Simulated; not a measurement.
C₄H₁₀S₂: single-point calculation

C₄H₁₀S₂ (diethyl disulfide), SMILES CCSSCC, computed with CCSD/6-31G*, RHF.

The geometry comes from this level: PBE0-D4/def2-TZVP.

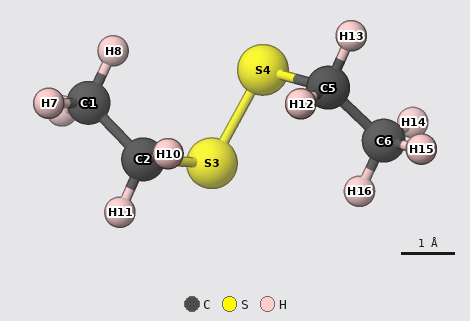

The structure (ball-and-stick view, seen on its broad side; atoms are numbered from 1 in the order of the input).

**Input file**
```yaml
crystal:
  periodic: [false, false, false]
  atoms:
    - {symbol: C, position_ang: [-1.107960, 2.418770, -0.947470]}
    - {symbol: C, position_ang: [-1.500400, 1.003980, -0.586810]}
    - {symbol: S, position_ang: [-0.466410, -0.272370, -1.361530]}
    - {symbol: S, position_ang: [1.362540, 0.028510, -0.536130]}
    - {symbol: C, position_ang: [1.308930, -0.951930, 0.991690]}
    - {symbol: C, position_ang: [1.194470, -2.442280, 0.764730]}
    - {symbol: H, position_ang: [-1.765300, 3.137450, -0.450150]}
    - {symbol: H, position_ang: [-0.082750, 2.623330, -0.632640]}
    - {symbol: H, position_ang: [-1.171890, 2.579410, -2.025230]}
    - {symbol: H, position_ang: [-1.495590, 0.845960, 0.493940]}
    - {symbol: H, position_ang: [-2.507420, 0.763830, -0.943460]}
    - {symbol: H, position_ang: [0.497610, -0.574710, 1.618160]}
    - {symbol: H, position_ang: [2.248710, -0.693250, 1.490560]}
    - {symbol: H, position_ang: [2.041010, -2.815570, 0.185520]}
    - {symbol: H, position_ang: [1.166100, -2.974380, 1.719720]}
    - {symbol: H, position_ang: [0.278330, -2.676770, 0.219090]}
basis:
  gaussian:
    orbitals: 6-31G_st_-spherical.json
accuracy: high
correlation:
  method: ccsd
  frozen_orbitals: {C: 1, H: 0, S: 5}
scf:
  omitted_lower_state_checks: [cluster_reference, increment]
```

Run as:
```bash
dft run molecule.yaml --threads 1 --pin off --max-ram 3480MiB --events-out events.jsonl --progress --plain --runs-dir runs
```

**What the program printed**
```
Functional definition: HF
  name "HF"
  exchange = exact_x
  correlation = 0
these checks for a lower state are left out or cut short: cluster_reference, increment
2798 factors; integrals over basis functions are off by at most 9.4e-9 eV
mean field evaluation 1: about -25911.2260 eV, gradient 2.8e1 eV
mean field evaluation 2: about -25911.2327 eV, gradient 2.8e1 eV
mean field evaluation 4: about -25913.7413 eV, gradient 3.1e0 eV
mean field evaluation 8: about -25913.7744 eV, gradient 9.2e-5 eV
mean field -25913.77435886 eV, -952.3136427008 hartree, gradient 2.8e-8 eV, S^2 0.000000; 0 other end points of the search recorded, 0 dependent functions left out
14 core orbitals not correlated: weight in the atoms' cores, before any rotation towards them, 1.000 or more for the frozen orbitals, at most 0.000 for the correlated occupied ones
reference -25913.77435886 eV, -952.3136427008 hartree; 19, 19 occupied and 79, 79 virtual orbitals, 2798 factors
second order -20.81831384 eV of doubles, -0.00000000 eV of singles
cycle   1  -22.16305698 eV  change    -1.3e0 eV  update   1.0e-1
cycle   2  -22.81246219 eV  change   -6.5e-1 eV  update   3.1e-2
cycle   3  -22.91912219 eV  change   -1.1e-1 eV  update   1.2e-2
cycle   4  -22.92200557 eV  change   -2.9e-3 eV  update   3.2e-3
cycle   5  -22.92252633 eV  change   -5.2e-4 eV  update   1.4e-3
cycle   6  -22.92228671 eV  change    2.4e-4 eV  update   4.8e-4
cycle   7  -22.92214881 eV  change    1.4e-4 eV  update   1.6e-4
cycle   8  -22.92213507 eV  change    1.4e-5 eV  update   4.9e-5
cycle   9  -22.92212016 eV  change    1.5e-5 eV  update   1.2e-5
cycle  10  -22.92211348 eV  change    6.7e-6 eV  update   4.0e-6
cycle  11  -22.92211501 eV  change   -1.5e-6 eV  update   1.8e-6
cycle  12  -22.92211570 eV  change   -6.8e-7 eV  update   8.2e-7
cycle  13  -22.92211632 eV  change   -6.2e-7 eV  update   3.5e-7
cycle  14  -22.92211642 eV  change   -1.0e-7 eV  update   1.3e-7
cycle  15  -22.92211637 eV  change    4.3e-8 eV  update   5.9e-8
cycle  16  -22.92211636 eV  change    1.7e-8 eV  update   3.6e-8
cycle  17  -22.92211680 eV  change   -4.4e-7 eV  update   1.4e-7
cycle  18  -22.92211685 eV  change   -5.0e-8 eV  update   3.5e-8
cycle  19  -22.92211686 eV  change   -1.1e-8 eV  update   1.0e-8
cycle  20  -22.92211686 eV  change  -2.8e-12 eV  update   3.5e-9
Total energy: -25936.69647571 eV, -953.1560149582 hartree
Checks for a lower state left out: cluster_reference, increment
```

**Results in brief**

| quantity | value |
| --- | --- |
| outcome | converged |
| total energy | −953.156015 hartree |
| SCF energy | −952.313643 hartree |
| MP2 energy | −953.078702 hartree |
| CCSD energy | −953.156015 hartree |
| correlation energy | −0.842372 hartree |
| basis functions | 112 |
| T1 diagnostic | 0.010 |
| SCF solution under orbital rotations | stable |
| hardware | 1 thread of Arm Neoverse V1, 24 GiB of memory available, shared host |
| wall time | 59 s |
| peak memory | 1 GiB |
